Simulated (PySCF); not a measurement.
**Geometry relaxation of C₄H₅FSi**

System: C₄H₅FSi.
Method: PBE0-D3(BJ)/def2-SVP geometry optimisation, gas phase (PySCF 2.14.0).

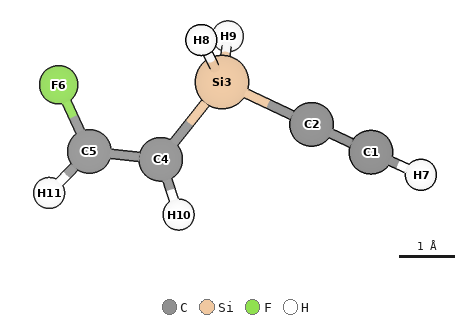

**Figure 1.** The structure as given in the input (ball-and-stick view, seen at a tilt; atoms are numbered from 1 in the order of the input). Bond lengths as drawn: C–C 1.24 to 1.35 Å, C–F 1.36 Å, C–H 1.03 to 1.08 Å, C–Si 1.85 to 1.86 Å and H–Si 1.45 to 1.47 Å.

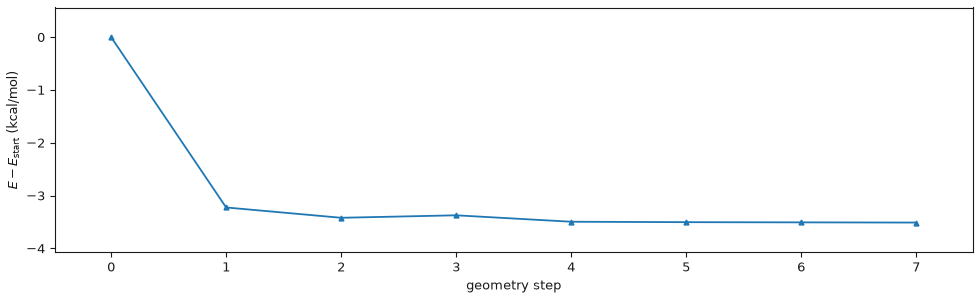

**Figure 2.** Progress of the relaxation, step by step (steps are counted from 0).

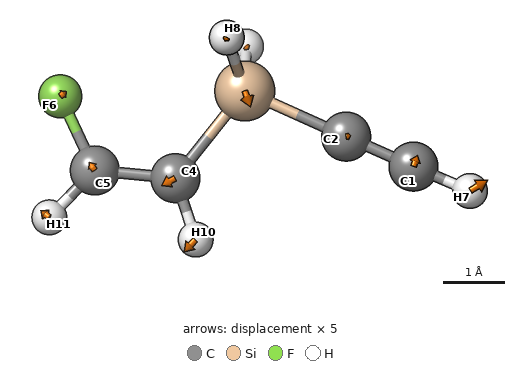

**Figure 3.** The starting structure with the displacements as orange arrows, magnified 5 times (ball-and-stick view, seen on its broad side). The two geometries are laid on each other by the best rigid fit. The energy falls by 3.51 kcal/mol in 7 geometry steps. The largest force component goes from 3.3 to 0.022 eV/Å. The atom that moves furthest after the best rigid fit is H7 (0.073 Å). By element the largest moves are H 0.073 Å, Si 0.062 Å, C 0.056 Å, F 0.030 Å. Distances before and after: C1–H7 1.031 → 1.076 Å, Si3–H9 1.451 → 1.492 Å, C2–Si3 1.865 → 1.837 Å, C5–F6 1.360 → 1.333 Å. Among the angles that change: C2–Si3–C4 104.5° → 108.3°, H8–Si3–H9 111.3° → 108.5°, C5–C4–H10 114.1° → 116.7°. (Atoms are counted from 1 in the order of the input.)

These pictures come from the run below.

### Input
```
{"job": {"xc": "PBE0", "basis": "def2-SVP", "d3": "d3bj", "grid": 1, "shake": 0.01, "kind": "geom"}, "charge": 0, "multiplicity": 1}
C      2.969880    -0.892240     0.548910
C      1.937590    -0.217320     0.472070
Si     0.383000     0.806480     0.360350
C     -0.968790    -0.430890     0.119870
C     -2.272630    -0.089610     0.026280
F     -2.659560     1.210670     0.117710
H      3.838190    -1.444200     0.606820
H      0.237000     1.545610     1.621890
H      0.491590     1.710280    -0.769250
H     -0.785260    -1.488940     0.056430
H     -3.132900    -0.735660    -0.096910
```

The first line tells a small driver script what to run in PySCF; the rest is the geometry in Å.

Command:
```bash
OMP_NUM_THREADS=1 python <driver script> task.json out
```

### What the program printed
```
step   0  E = -543.98677734  max force = 0.064820
step   1  E = -543.99191597  max force = 0.009020
step   2  E = -543.99222741  max force = 0.003351
step   3  E = -543.99215262  max force = 0.006226
step   4  E = -543.99234660  max force = 0.001345
step   5  E = -543.99235960  max force = 0.000520
step   6  E = -543.99236568  max force = 0.000480
step   7  E = -543.99237154  max force = 0.000439
optimisation converged
```

### Trajectory as extended XYZ (Å, eV, eV/Å), 8 frames, from step=0 to step=7
```
11
Properties=species:S:1:pos:R:3:forces:R:3 step=0 energy=-14802.63419
C     2.9699   -0.8922    0.5489   -3.3332   2.1824  -0.2505
C     1.9376   -0.2173    0.4721    1.3245  -0.6523   0.0934
Si    0.3830    0.8065    0.3604    0.7687  -1.0743   0.3505
C    -0.9688   -0.4309    0.1199   -2.0774   0.6486  -0.1326
C    -2.2726   -0.0896    0.0263    1.2705   1.0840   0.3382
F    -2.6596    1.2107    0.1177    0.2935  -0.9028  -0.1215
H     3.8382   -1.4442    0.6068    1.7293  -1.1359   0.1267
H     0.2370    1.5456    1.6219   -0.0799   0.2790   0.3022
H     0.4916    1.7103   -0.7692    0.0535   0.5511  -0.5670
H    -0.7853   -1.4889    0.0564    0.3033  -0.6426  -0.0554
H    -3.1329   -0.7357   -0.0969   -0.2529  -0.3370  -0.0841
11
Properties=species:S:1:pos:R:3:forces:R:3 step=1 energy=-14802.77402
C     3.0228   -0.8176    0.5541   -0.1957   0.0283  -0.0226
C     1.9571   -0.2310    0.4787   -0.0141   0.0528  -0.0164
Si    0.3707    0.7142    0.3615    0.4638  -0.3676   0.0977
C    -1.0341   -0.4857    0.1163   -0.3450   0.0514  -0.0209
C    -2.2865   -0.0410    0.0289    0.0975   0.0748   0.0827
F    -2.5588    1.2651    0.1148   -0.0187  -0.0717  -0.0279
H     3.9558   -1.3500    0.6157    0.0007   0.0212   0.0070
H     0.2140    1.4733    1.6282   -0.0634   0.1117   0.0618
H     0.4856    1.6461   -0.7839   -0.0273   0.1628  -0.1201
H    -0.8890   -1.5660    0.0497    0.0644  -0.0321  -0.0163
H    -3.1992   -0.6330   -0.0997    0.0377  -0.0316  -0.0250
11
Properties=species:S:1:pos:R:3:forces:R:3 step=2 energy=-14802.78249
C     3.0088   -0.8493    0.5469    0.0058  -0.0632  -0.0013
C     1.9598   -0.2373    0.4760   -0.0537   0.0647  -0.0103
Si    0.4017    0.7339    0.3683    0.0448  -0.0674   0.0118
C    -1.0316   -0.4422    0.1263   -0.0468   0.0625   0.0194
C    -2.2972   -0.0446    0.0355   -0.1723   0.1001  -0.0514
F    -2.6607    1.2390    0.0986    0.1710  -0.1001   0.0226
H     3.9310   -1.3999    0.6072    0.0073   0.0108   0.0043
H     0.2485    1.5069    1.6347   -0.0152   0.0357  -0.0180
H     0.5174    1.6787   -0.7799   -0.0109   0.0318   0.0118
H    -0.8686   -1.5208    0.0560    0.0490  -0.0165   0.0041
H    -3.1706   -0.6900   -0.1053    0.0209  -0.0584   0.0072
11
Properties=species:S:1:pos:R:3:forces:R:3 step=3 energy=-14802.78046
C     2.9946   -0.8566    0.5461    0.0626  -0.0792   0.0054
C     1.9524   -0.2343    0.4756   -0.0033   0.0355   0.0000
Si    0.4034    0.7398    0.3697   -0.1772   0.1003  -0.0287
C    -1.0310   -0.4384    0.1280    0.0909  -0.3201  -0.0068
C    -2.2999   -0.0573    0.0338    0.1784   0.2556   0.0002
F    -2.6225    1.2339    0.1041   -0.2231   0.0349  -0.0051
H     3.9137   -1.4121    0.6074    0.0061   0.0024   0.0009
H     0.2411    1.5240    1.6316    0.0140  -0.0163  -0.0436
H     0.5124    1.6928   -0.7785    0.0017  -0.0408   0.0586
H    -0.8521   -1.5156    0.0572    0.0507  -0.0039   0.0046
H    -3.1736   -0.7019   -0.1106   -0.0010   0.0316   0.0144
11
Properties=species:S:1:pos:R:3:forces:R:3 step=4 energy=-14802.78573
C     2.9966   -0.8546    0.5471   -0.0098  -0.0336   0.0003
C     1.9526   -0.2337    0.4759    0.0517   0.0158   0.0051
Si    0.3986    0.7357    0.3687   -0.0692   0.0414  -0.0132
C    -1.0280   -0.4493    0.1267    0.0230  -0.0629   0.0058
C    -2.2919   -0.0482    0.0344    0.0230   0.0398  -0.0199
F    -2.6238    1.2409    0.1056   -0.0315  -0.0064   0.0043
H     3.9169   -1.4080    0.6089    0.0038   0.0028   0.0009
H     0.2335    1.5198    1.6288    0.0090  -0.0065  -0.0232
H     0.5049    1.6878   -0.7781    0.0025  -0.0205   0.0313
H    -0.8522   -1.5271    0.0556    0.0069   0.0211   0.0001
H    -3.1687   -0.6888   -0.1092   -0.0095   0.0090   0.0084
11
Properties=species:S:1:pos:R:3:forces:R:3 step=5 energy=-14802.78609
C     2.9956   -0.8582    0.5493   -0.0173  -0.0224  -0.0002
C     1.9543   -0.2326    0.4770    0.0161   0.0267   0.0022
Si    0.3985    0.7380    0.3677   -0.0130  -0.0111  -0.0005
C    -1.0268   -0.4480    0.1246   -0.0069   0.0007   0.0002
C    -2.2915   -0.0474    0.0321    0.0019   0.0022   0.0146
F    -2.6301    1.2395    0.1087    0.0065  -0.0011  -0.0079
H     3.9142   -1.4146    0.6120    0.0022   0.0031   0.0011
H     0.2344    1.5228    1.6258    0.0016   0.0031   0.0000
H     0.5071    1.6890   -0.7771    0.0025   0.0007   0.0000
H    -0.8495   -1.5247    0.0529    0.0050  -0.0008  -0.0066
H    -3.1678   -0.6893   -0.1087    0.0013  -0.0012  -0.0030
11
Properties=species:S:1:pos:R:3:forces:R:3 step=6 energy=-14802.78626
C     2.9918   -0.8619    0.5510   -0.0099  -0.0175   0.0003
C     1.9539   -0.2307    0.4785    0.0064   0.0247   0.0021
Si    0.3977    0.7400    0.3681    0.0077  -0.0177  -0.0002
C    -1.0251   -0.4484    0.1244   -0.0035   0.0195   0.0019
C    -2.2894   -0.0470    0.0318   -0.0077  -0.0190  -0.0049
F    -2.6275    1.2401    0.1051    0.0080   0.0043   0.0039
H     3.9084   -1.4214    0.6141    0.0001   0.0026   0.0010
H     0.2333    1.5258    1.6253   -0.0019   0.0022   0.0056
H     0.5070    1.6910   -0.7759    0.0020   0.0044  -0.0086
H    -0.8456   -1.5246    0.0512   -0.0022  -0.0032   0.0007
H    -3.1660   -0.6887   -0.1092    0.0009  -0.0003  -0.0017
11
Properties=species:S:1:pos:R:3:forces:R:3 step=7 energy=-14802.78641
C     2.9851   -0.8689    0.5554   -0.0051  -0.0057   0.0007
C     1.9535   -0.2277    0.4811    0.0039   0.0111   0.0020
Si    0.3986    0.7444    0.3675    0.0108  -0.0066   0.0032
C    -1.0224   -0.4459    0.1225    0.0043   0.0170  -0.0011
C    -2.2874   -0.0471    0.0298   -0.0082  -0.0225   0.0017
F    -2.6279    1.2389    0.1061    0.0038   0.0079  -0.0006
H     3.8978   -1.4346    0.6201    0.0001   0.0000   0.0011
H     0.2325    1.5321    1.6234   -0.0028  -0.0013   0.0040
H     0.5102    1.6952   -0.7768    0.0002   0.0001  -0.0079
H    -0.8392   -1.5214    0.0478   -0.0068  -0.0016  -0.0011
H    -3.1624   -0.6907   -0.1126   -0.0003   0.0017  -0.0020
```

### Key numbers

- outcome: converged
- total energy: −543.992372 hartree
- dipole moment: 1.68 D
- point group: C1
- hardware: 1 CPU thread, shared host
- wall time: 37 s
- peak memory: 0.46 GiB

Hardware used: one thread of Arm Neoverse V1. The machine was shared with other jobs.
